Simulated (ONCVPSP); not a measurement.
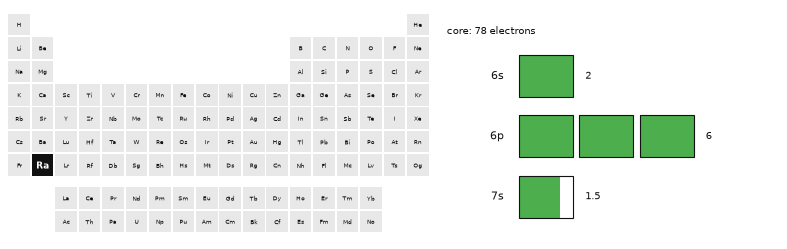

**Figure 1.** Left, the place of radium in the periodic table; right, the valence shells of the reference configuration: a box for each of the 2l + 1 orbitals, shaded by the share of the shell that is filled, with the electron count at the right.

Pseudopotential generation, with input and output: Ra

- system: radium (Ra, Z = 88), core [Xe] 4f14 5d10, reference valence 6s2 6p6 7s1.5 (an ion of charge +0.5), valence charge 10.
- method: ONCV potential, PBE, scalar-relativistic, made with ONCVPSP 4.0.1

**Input**
```
# ATOM AND REFERENCE CONFIGURATION
# atsym  z   nc   nv     iexc    psfile
  Ra 88.00   13    3        4      upf
#
#   n    l    f
    1    0    2.00
    2    0    2.00
    2    1    6.00
    3    0    2.00
    3    1    6.00
    3    2   10.00
    4    0    2.00
    4    1    6.00
    4    2   10.00
    4    3   14.00
    5    0    2.00
    5    1    6.00
    5    2   10.00
    6    0    2.00
    6    1    6.00
    7    0    1.50
#
# PSEUDOPOTENTIAL AND OPTIMIZATION
# lmax
    2
#
#   l,   rc,      ep,       ncon, nbas, qcut
    0    3.05    0.00    4    7    4.90
    1    2.55    0.00    5   10    5.80
    2    3.05    0.02    4    9    3.30
#
# LOCAL POTENTIAL
# lloc, lpopt,  rc(5),   dvloc0
    4    5    1.60    2.00
#
# VANDERBILT-KLEINMAN-BYLANDER PROJECTORs
# l, nproj, debl
    0    3    0.25
    1    2    3.00
    2    2    0.50
#
# MODEL CORE CHARGE
# icmod, fcfact, rcfact
    4    0.50    0.00
#
# LOG DERIVATIVE ANALYSIS
# epsh1, epsh2, depsh
   -3.00    5.00    0.02
#
# OUTPUT GRID
# rlmax, drl
    6.00    0.01
#
# TEST CONFIGURATIONS
# ncnf
    4
# nvcnf
#   n    l    f
    3
    6    0    2.00
    6    1    6.00
    7    0    2.00
#
    3
    6    0    2.00
    6    1    6.00
    7    0    1.00
#
    3
    6    0    2.00
    6    1    6.00
    7    0    0.00
#
    3
    6    0    2.00
    6    1    5.00
    7    0    2.00
#
```

Command:
```bash
oncvpsp.x < Ra.dat > Ra.out
```

**Log (extracts)**
```
ONCVPSP  (Optimized Norm-Conservinng Vanderbilt PSeudopotential)
scalar-relativistic version 4.0.1

#   n    l    f        energy (Ha)
    1    0    2.00    -3.8310014E+03
    2    0    2.00    -7.0412298E+02
    2    1    6.00    -5.9298601E+02
    3    0    2.00    -1.7473584E+02
    3    1    6.00    -1.4353015E+02
    3    2   10.00    -1.1467456E+02
    4    0    2.00    -4.2946494E+01
    4    1    6.00    -3.2741363E+01
    4    2   10.00    -2.1867233E+01
    4    3   14.00    -1.0114636E+01
    5    0    2.00    -9.0102427E+00
    5    1    6.00    -5.9661010E+00
    5    2   10.00    -2.6431915E+00
    6    0    2.00    -1.3845533E+00
    6    1    6.00    -7.0798001E-01
    7    0    1.50    -1.9930253E-01

Reference configufation results
  iterations    23
  all-electron total energy (Ha)   -2.49742305D+04

Begin loop to  construct optimized pseudo wave functions
and semi-local pseudopoentials for all angular momenta

   Wellstate for l =  0  n =  8
     eigenvalue =   0.0507
     asymptotic potential =   0.5507
     half-point radius = 12.1557

Calculating optimized projector #   1

 for l=   0

    Fraction of norm inside rc  0.983311
    Optimizing pswf for qcut=   4.90 a_B^-1,  ecut=  12.01 Ha
    Residual kinetic energy error=  4.43D-08 Ha

    Energy error per electron        Cutoff
         Ha          eV             Ha
         0.01000     0.27211        4.01
         0.00100     0.02721        6.36
         0.00010     0.00272        8.08
         0.00001     0.00027        9.28

Calculating optimized projector #   2

 for l=   0

    Fraction of norm inside rc  0.142200
    Optimizing pswf for qcut=   4.90 a_B^-1,  ecut=  12.01 Ha
    Residual kinetic energy error=  8.86D-08 Ha

    Energy error per electron        Cutoff
         Ha          eV             Ha
         0.01000     0.27211        2.17
         0.00100     0.02721        6.27
         0.00010     0.00272        8.24
         0.00001     0.00027        9.68

Calculating optimized projector #   3

 for l=   0

    Fraction of norm inside rc  0.095275
    Optimizing pswf for qcut=   4.90 a_B^-1,  ecut=  12.01 Ha
    Residual kinetic energy error=  9.46D-08 Ha

    Energy error per electron        Cutoff
         Ha          eV             Ha
         0.01000     0.27211        1.89
         0.00100     0.02721        6.19
         0.00010     0.00272        8.23
         0.00001     0.00027        9.74

   Wellstate for l =  1  n =  9
     eigenvalue =   2.2920
     asymptotic potential =   2.7920
     half-point radius =  4.9043

Calculating optimized projector #   1

 for l=   1

    Fraction of norm inside rc  0.772446
    Optimizing pswf for qcut=   5.80 a_B^-1,  ecut=  16.82 Ha
    Residual kinetic energy error=  8.71D-07 Ha

    Energy error per electron        Cutoff
         Ha          eV             Ha
         0.01000     0.27211        7.85
         0.00100     0.02721       10.85
         0.00010     0.00272       13.17
         0.00001     0.00027       14.99

Calculating optimized projector #   2

 for l=   1

    Fraction of norm inside rc  0.135387
    Optimizing pswf for qcut=   5.80 a_B^-1,  ecut=  16.82 Ha
    Residual kinetic energy error=  7.49D-06 Ha

    Energy error per electron        Cutoff
         Ha          eV             Ha
         0.01000     0.27211        9.54
         0.00100     0.02721       12.75
         0.00010     0.00272       14.82
         0.00001     0.00027       17.11

WARNING wellstate: moderately localized bound state found for n= 6 l=  2
WARNING scattering state with energy  0.05000000
WARNING will be used for the first projector

   Wellstate for l =  2  n =  7
     eigenvalue =   0.0500
     asymptotic potential =   0.5500
     half-point radius = 13.9754

   Wellstate for l =  2  n =  7
     eigenvalue =   0.5500
     asymptotic potential =   1.0500
     half-point radius =  5.0641

Calculating optimized projector #   1

 for l=   2

    Fraction of norm inside rc  0.139751
    Optimizing pswf for qcut=   3.30 a_B^-1,  ecut=   5.44 Ha
    Residual kinetic energy error=  2.36D-06 Ha

    Energy error per electron        Cutoff
         Ha          eV             Ha
         0.01000     0.27211        2.05
         0.00100     0.02721        3.14
         0.00010     0.00272        3.92
         0.00001     0.00027        5.04

Calculating optimized projector #   2

 for l=   2

    Fraction of norm inside rc  0.284986
    Optimizing pswf for qcut=   3.30 a_B^-1,  ecut=   5.44 Ha
    Residual kinetic energy error=  3.66D-05 Ha

    Energy error per electron        Cutoff
         Ha          eV             Ha
         0.01000     0.27211        2.90
         0.00100     0.02721        3.86
         0.00010     0.00272        5.12
         0.00001     0.00027        8.95

Construct Vanderbilt / Kleinmman-Bylander projectors

B matrix Hermiticity error, ll=   0
   1   2    8.8944E-05
   1   3   -8.6306E-05
   2   3    5.9060E-06

  Orthonormal projector coefficients  7.3376E+00  1.6678E+00  2.2849E-01

B matrix Hermiticity error, ll=   1
   1   2    2.2562E-04

  Orthonormal projector coefficients  6.0307E+00  7.4343E-01

B matrix Hermiticity error, ll=   2
   1   2   -1.8845E-05

  Orthonormal projector coefficients  2.5550E+00  2.6574E-01

Model core correction analysis
  based on d2Exc/dn_idn_j

d2excae - all-electron derivatives

   -2.335385D-02   -1.859906D-02   -1.752295D-03
   -1.859892D-02   -2.074107D-02   -4.022953D-03
   -1.751251D-03   -4.019779D-03   -2.846902D-02

d2excps - pseudofunction derivatives with no core correction

   -4.000176D-02   -2.199951D-02   -3.625995D-03
   -2.199933D-02   -2.329898D-02   -4.397448D-03
   -3.627256D-03   -4.394256D-03   -2.871402D-02

rms 2nd derivative error    5.908490E-03

rmatch, rhocmatch    1.4658    2.0675

Coarse scan for minimum error
  matrix elements: rms 2nd-derivative errors (mHa)
  column index : amplitude prefactor to rhocmatch
  row index : scale prefactor to rmatch

         1.500  2.000  2.500  3.000  3.500  4.000  4.500  5.000  5.500  6.000

  1.0    3.541  3.171  2.867  2.610  2.390  2.198  2.030  1.880  1.747  1.627
  1.1    3.108  2.651  2.275  1.958  1.688  1.455  1.251  1.074  0.920  0.788
  1.2    2.671  2.134  1.693  1.325  1.015  0.758  0.555  0.428  0.404  0.472
  1.3    2.243  1.638  1.154  0.777  0.534  0.494  0.631  0.831  1.042  1.248
  1.4    1.841  1.207  0.782  0.655  0.820  1.095  1.384  1.663  1.926  2.172
  1.5    1.498  0.954  0.862  1.126  1.491  1.859  2.205  2.526  2.823  3.099
  1.6    1.273  1.031  1.315  1.760  2.209  2.628  3.013  3.364  3.687  3.984
  1.7    1.236  1.378  1.877  2.413  2.915  3.370  3.782  4.156  4.496  4.807
  1.8    1.397  1.837  2.457  3.053  3.591  4.073  4.505  4.894  5.246  5.566
  1.9    1.695  2.331  3.031  3.670  4.237  4.739  5.186  5.585  5.946  6.272

Nelder-Mead iteration
 converged in   9 steps
amplitude prefactor, scale prefactor
    5.4785    1.1965

Optimized Teter model core charge

d2excps - pseudofunction derivatives with core correction

   -2.346840D-02   -1.807351D-02   -1.986954D-03
   -1.807318D-02   -2.161209D-02   -4.053303D-03
   -1.985917D-03   -4.050083D-03   -2.853932D-02

rms 2nd derivative error    4.001813E-04

Pseudoatom total energy  -24.298725

Diagnostic tests using Vanderbilt-Kleinman-Bylander pseudopotentials
  1 or more projectors used as specified by nproj input data

   l    rcore       rmatch      e in        delta e   norm test  slope test

   0   3.0593756   3.1522649  -1.3845533   0.0000004   1.0001149   1.0001062
   0   3.0593756   3.1522649  -0.1993025   0.0000003   1.0000171   1.0000145
   0   3.0593756   3.1522649   0.0506975   0.0000018   1.0000921   1.0000921

   1   2.5567801   2.6344095  -0.7079800  -0.0000015   1.0000506   1.0000570
   1   2.5567801   2.6344095   2.2920200   0.0000361   1.0002057   1.0002057

   2   3.0593756   3.1522649   0.0500000   0.0000006   1.0000651   1.0000651
   2   3.0593756   3.1522649   0.5500000   0.0000002   1.0001312   1.0001312

 Testing for bound ghosts
   n   l    E NL Schr. Eq   E Basis Diag.   E Cutoff

   1   0       -1.384553       -1.384545     28.38
   2   0       -0.199302       -0.195202     28.38

   2   1       -0.707981       -0.707965     76.57

   3   2       -0.132549       -0.129604     47.47

 Testing for highly-localized positive-energy ghosts
       l    <radius>/rc     E Basis Diag.   E Cutoff

       0        0.162028        2.367521     28.38  WARNING - GHOST(+)

       1        0.647175        5.022554     76.57  WARNING - GHOST(+)

Test configuration 0

   n   l     f        eae           eps        diff
   1   0  2.0000-3831.00144089
   2   0  2.0000 -704.12298099
   2   1  6.0000 -592.98601152
   3   0  2.0000 -174.73583655
   3   1  6.0000 -143.53015106
   3   2 10.0000 -114.67455501
   4   0  2.0000  -42.94649373
   4   1  6.0000  -32.74136276
   4   2 10.0000  -21.86723292
   4   3 14.0000  -10.11463637
   5   0  2.0000   -9.01024266
   5   1  6.0000   -5.96610098
   5   2 10.0000   -2.64319147
   6   0  2.0000   -1.38455332   -1.38455297    3.54D-07
   6   1  6.0000   -0.70798001   -0.70798148   -1.47D-06
   7   0  1.5000   -0.19930253   -0.19930222    3.11D-07

    Total energies and differences
      AE_ref= -2.49742305D+04  AE_tst= -2.49742305D+04  dif=  0.00D+00
      PS_ref= -2.42987249D+01  PS_tst= -2.42987249D+01  dif=  2.49D-14
      PSP excitation error= -2.49D-14

Test configuration 1

   n   l     f        eae           eps        diff
   1   0  2.0000-3830.90094581
   2   0  2.0000 -704.02254607
   2   1  6.0000 -592.88558064
   3   0  2.0000 -174.63541542
   3   1  6.0000 -143.42973143
   3   2 10.0000 -114.57413411
   4   0  2.0000  -42.84610549
   4   1  6.0000  -32.64098220
   4   2 10.0000  -21.76685889
   4   3 14.0000  -10.01426514
   5   0  2.0000   -8.90999178
   5   1  6.0000   -5.86590726
   5   2 10.0000   -2.54312686
   6   0  2.0000   -1.28497173   -1.28469537    2.76D-04
   6   1  6.0000   -0.60928112   -0.60929286   -1.17D-05
   7   0  2.0000   -0.12059893   -0.12059301    5.91D-06

    Total energies and differences
      AE_ref= -2.49742305D+04  AE_tst= -2.49743103D+04  dif= -7.97D-02
      PS_ref= -2.42987249D+01  PS_tst= -2.43784605D+01  dif= -7.97D-02
      PSP excitation error=  1.18D-05

Test configuration 2

   n   l     f        eae           eps        diff
   1   0  2.0000-3831.11208771
   2   0  2.0000 -704.23353264
   2   1  6.0000 -593.09655715
   3   0  2.0000 -174.84636500
   3   1  6.0000 -143.64067711
   3   2 10.0000 -114.78508317
   4   0  2.0000  -43.05696922
   4   1  6.0000  -32.85182607
   4   2 10.0000  -21.97768594
   4   3 14.0000  -10.22508493
   5   0  2.0000   -9.12050053
   5   1  6.0000   -6.07626928
   5   2 10.0000   -2.75315950
   6   0  2.0000   -1.49371631   -1.49414438   -4.28D-04
   6   1  6.0000   -0.81570177   -0.81569560    6.16D-06
   7   0  1.0000   -0.28321674   -0.28323290   -1.62D-05

    Total energies and differences
      AE_ref= -2.49742305D+04  AE_tst= -2.49741101D+04  dif=  1.20D-01
      PS_ref= -2.42987249D+01  PS_tst= -2.41782961D+01  dif=  1.20D-01
      PSP excitation error= -2.39D-05

Test configuration 3

   n   l     f        eae           eps        diff
   1   0  2.0000-3831.35967005
   2   0  2.0000 -704.48080411
   2   1  6.0000 -593.34380972
   3   0  2.0000 -175.09355671
   3   1  6.0000 -143.88786117
   3   2 10.0000 -115.03227425
   4   0  2.0000  -43.30398702
   4   1  6.0000  -33.09880451
   4   2 10.0000  -22.22463120
   4   3 14.0000  -10.47201574
   5   0  2.0000   -9.36681515
   5   1  6.0000   -6.32229822
   5   2 10.0000   -2.99855427
   6   0  2.0000   -1.73618819   -1.73795703   -1.77D-03
   6   1  6.0000   -1.05320931   -1.05318596    2.33D-05

    Total energies and differences
      AE_ref= -2.49742305D+04  AE_tst= -2.49737372D+04  dif=  4.93D-01
      PS_ref= -2.42987249D+01  PS_tst= -2.38052919D+01  dif=  4.93D-01
      PSP excitation error= -1.40D-04

Test configuration 4

   n   l     f        eae           eps        diff
   1   0  2.0000-3831.28066228
   2   0  2.0000 -704.39997663
   2   1  6.0000 -593.26320754
   3   0  2.0000 -175.01150023
   3   1  6.0000 -143.80581783
   3   2 10.0000 -114.95023414
   4   0  2.0000  -43.22107728
   4   1  6.0000  -33.01581560
   4   2 10.0000  -22.14155210
   4   3 14.0000  -10.38884097
   5   0  2.0000   -9.28160231
   5   1  6.0000   -6.23665640
   5   2 10.0000   -2.91120887
   6   0  2.0000   -1.62713741   -1.62872927   -1.59D-03
   6   1  5.0000   -0.92753572   -0.92779640   -2.61D-04
   7   0  2.0000   -0.33119006   -0.33115116    3.89D-05

    Total energies and differences
      AE_ref= -2.49742305D+04  AE_tst= -2.49735459D+04  dif=  6.85D-01
      PS_ref= -2.42987249D+01  PS_tst= -2.36134629D+01  dif=  6.85D-01
      PSP excitation error= -6.76D-04
```

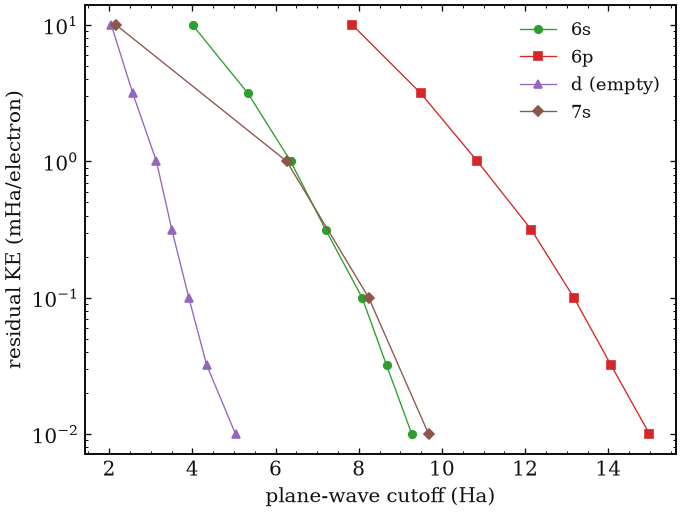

**Figure 2.** Residual kinetic energy of the pseudo-waves (the first of each channel, and further valence shells) beyond the plane-wave cutoff, as the generator prints it.

- Hardest wave at 1 mHa per electron: 6p, with rc = 2.55 bohr and qcut = 5.8 1/bohr. The optimisation minimises, but can't always remove, the kinetic energy above qcut²/2 = 16.8 Ha, and a larger rc would as a rule soften the wave at some cost in transferability.
- Cutoffs for the occupied states: 11 Ha for 1 mHa and 13 Ha for 0.1 mHa per electron. The first is set by 6p.
- Cutoffs for 1 mHa per electron: 6p: 11 Ha; 6s: 6.4 Ha; 7s: 6.3 Ha; d (empty): 3.1 Ha.

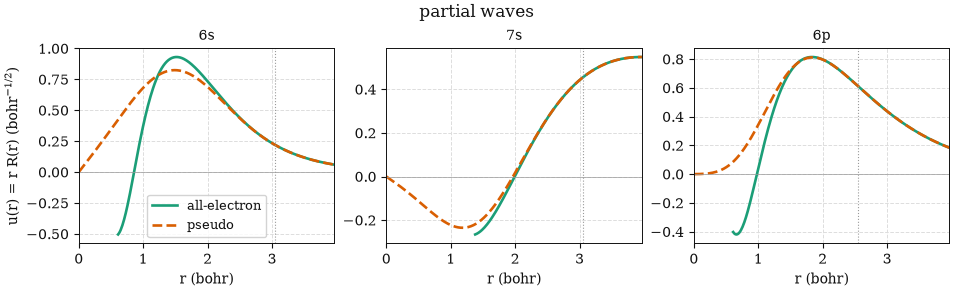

**Figure 3.** All-electron valence functions (solid) with their pseudo partners (dashed). Dotted lines mark the matching radii. The innermost oscillations of some all-electron curves aren't drawn. Pseudo-waves: 6s has no node; 7s has a node at about 2.0 bohr; 6p has no node. A node in 7s is expected, since a lower shell of the same l is also in the valence and the two must stay orthogonal.

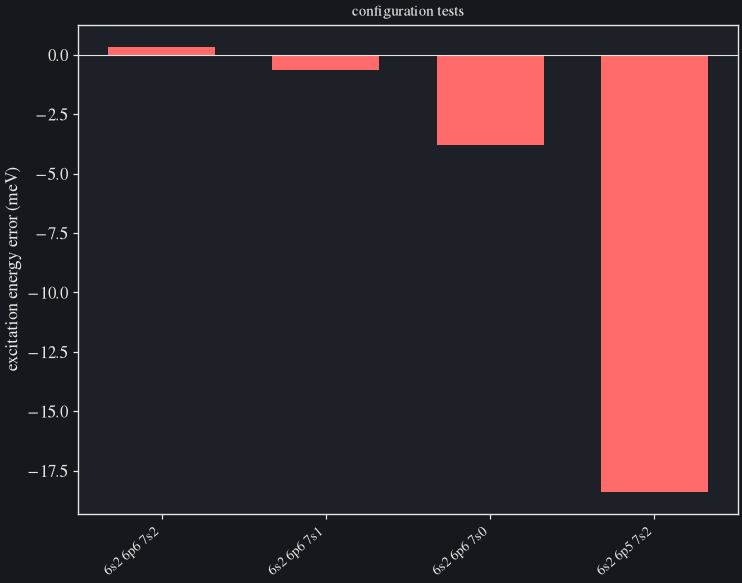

**Figure 4.** Errors, all-electron minus pseudo, of the energies of valence configurations relative to the unpolarised reference 6s2 6p6 7s1.5.

- Worst configuration: 6s2 6p5 7s2 (charge +1): the error is -18 meV on an all-electron energy of +18.63 eV relative to the reference, or 0.099 %.
- Errors in meV: 6s2 6p6 7s2: +0.3; 6s2 6p6 7s1: -0.7; 6s2 6p6 7s0: -3.8; 6s2 6p5 7s2: -18.
- Configurations within 10 meV and within 50 meV: 3 and 4 of 4.

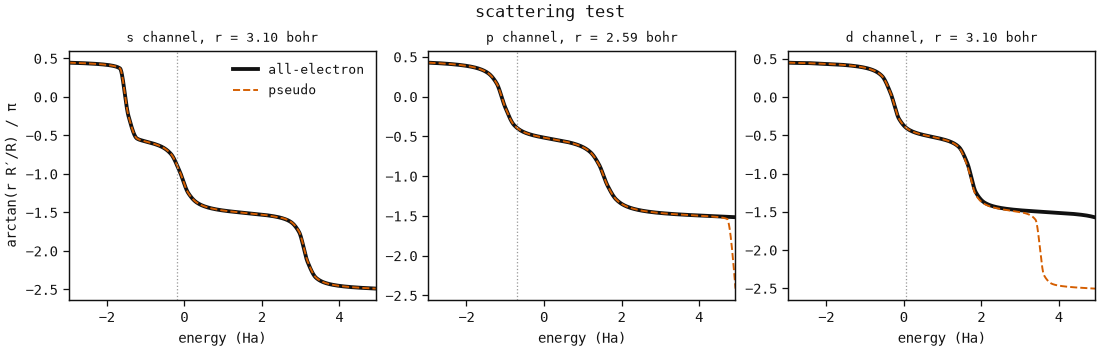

**Figure 5.** Unwrapped phase arctan(r R′/R) in units of π against energy, all-electron (solid) and pseudo (dashed); the pseudo phase is matched to the all-electron one at the reference energy. Here R(r) is the radial function. A near-vertical step is a level narrower than the spacing of the points behind the curves. The dotted line marks the reference energy of the channel. Not drawn: f: not judged.

- Ghost states: Going away from the reference energies, the phases part by more than π/2 in: p at about 4.9 Ha (above its reference energy, pseudo phase lower, at the flagged ghost); d at about 3.5 Ha (above its reference energy, pseudo phase lower). Such a step is either a state that only one of the two atoms has or an ordinary level shifted in energy. The separate test gives: no bound ghost flagged; GHOST(+) flagged for s at 64.4 eV, p at 136.7 eV.
- Range over which the phases agree within 0.05 rad: s: up to about 2.3 Ha; p: up to about 4.6 Ha; d: between about -2.6 and 1.5 Ha.

**Results in brief**

- outcome: generated
- cutoffs needed: 11 Ha and 13 Ha (the cutoffs at which the residual kinetic energy of the hardest occupied pseudo-wave falls to 1 and 0.1 mHa per electron)
- ghost test: no bound ghost flagged; GHOST(+) flagged for s at 64.4 eV, p at 136.7 eV
- largest excitation error: -18 meV (all-electron minus pseudo) for 6s2 6p5 7s2, out of 4 test configurations
- rms error of d²Exc/dni dnj: 5.91 mHa without and 0.40 mHa with the model core
- range over which the phases arctan(r R′/R) at the test radius agree within 0.05 rad (a looser test near the poles than one of phase shifts): s: up to about 2.3 Ha; p: up to about 4.6 Ha; d: between about -2.6 and 1.5 Ha; f: not judged, local potential alone
- hardware: 1 CPU thread, shared host
- wall time: 5.9 s

**Notes**

The scattering phases part by more than π/2 and stay apart in d from about 3.5 Ha: a level there is either far displaced or one that only the pseudo-atom has. Warnings of the program, in the generation or the tests: wellstate: moderately localized bound state found for n= 6 l= 2.
